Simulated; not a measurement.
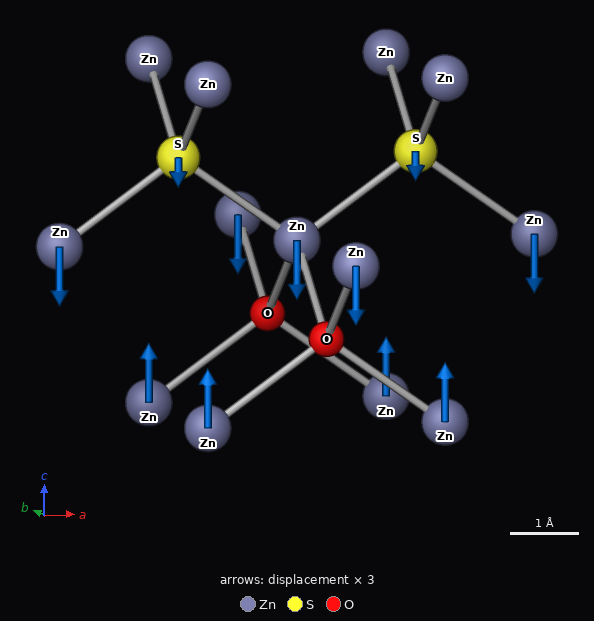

A relaxation of solid Zn$_{3}$S$_{2}$O (a generated structure, set up in I-4m2) (coarse preliminary run). The starting structure is drawn; blue arrows show the displacements (the part carried along by the change of the cell is left out), magnified 3 times.

The picture is a ball-and-stick view of the atoms within 4.2 Å of the atom that moves most (axes of the conventional cell (2 times the calculation's cell)), seen slightly off an axis. Lengths and directions refer to the drawn axes.

These are results of DFT PBE, scalar-relativistic, plane waves, PAW, not measurements.

The input:
```yaml
crystal:
  lattice:
    - [-1.80774368, 1.80774368, 7.66960689]
    - [1.80774368, -1.80774368, 7.66960689]
    - [1.80774368, 1.80774368, -7.66960689]
  atoms:
    - { symbol: Zn, position: [0.66666667, 0.66666667, 0.0] }
    - { symbol: Zn, position: [0.33333333, 0.33333333, 0.0] }
    - { symbol: Zn, position: [0.0, 0.0, 0.0] }
    - { symbol: S, position: [0.41666667, 0.91666667, 0.5] }
    - { symbol: S, position: [0.08333333, 0.58333333, 0.5] }
    - { symbol: O, position: [0.75, 0.25, 0.5] }
basis:
  ecutwfc: 420
kpoints:
  mp_grid: { grid: [6, 6, 6] }
hamiltonian:
  xc: pbe
scf:
  occupations: { method: gaussian, width: 0.1 }
  lower_state_search: "off"
output:
  forces: true
  stress: true
  eigenvalues: true
relax:
  adjacent_minimum: "off"
  f_tol: 0.04
  max_steps: 70
  cell: { stress_tol: 0.4 }
```

Command:
```bash
dft run input.yaml --threads 1 --pin off --max-ram 2560MiB --backend cpu --events-out ev --progress --plain --runs-dir out
```

**Atoms of which element are displaced furthest, and by how much?**

Zinc: up to 0.30 Å, against 0.15 Å for sulfur.

**Describe the change and its energy.**

The largest moves relative to the cell, 0.30 Å, are those of Zn1 and Zn2. Zn2 goes along −c. By element the largest moves are Zn 0.30 Å, S 0.15 Å. O stays in place. Cell: a = b 3.615 → 3.681 Å (+1.8 %), c 15.339 → 15.219 Å (−0.8 %). Volume +2.8 %. Near-neighbour distances that change, for instance: Zn1–O6 2.214 → 2.080 Å, Zn2–S4 2.214 → 2.322 Å. Bond angles that change, for instance: O6–Zn2–O6 109.5° → 124.5°, Zn1–O6–Zn1 109.5° → 124.5°, Zn1–O6–Zn2 109.5° → 102.5°. The space group stays I-4m2 (No. 119). Over 3 accepted moves (4 points after the start) the energy falls by 0.815 eV per cell of the calculation. Largest force component: 2.4 eV/Å at the start, 0.022 eV/Å at the end. The pressure goes from 5.78 to 0.01 GPa. The SCF was repeated once at an unchanged geometry on a basis and grid sized afresh for the cell, which shifted the energy by 4.6 meV per cell of the calculation at most. Cost: 61 s on 1 thread of Arm Neoverse V1, on a shared host, peak memory 0.37 GiB.
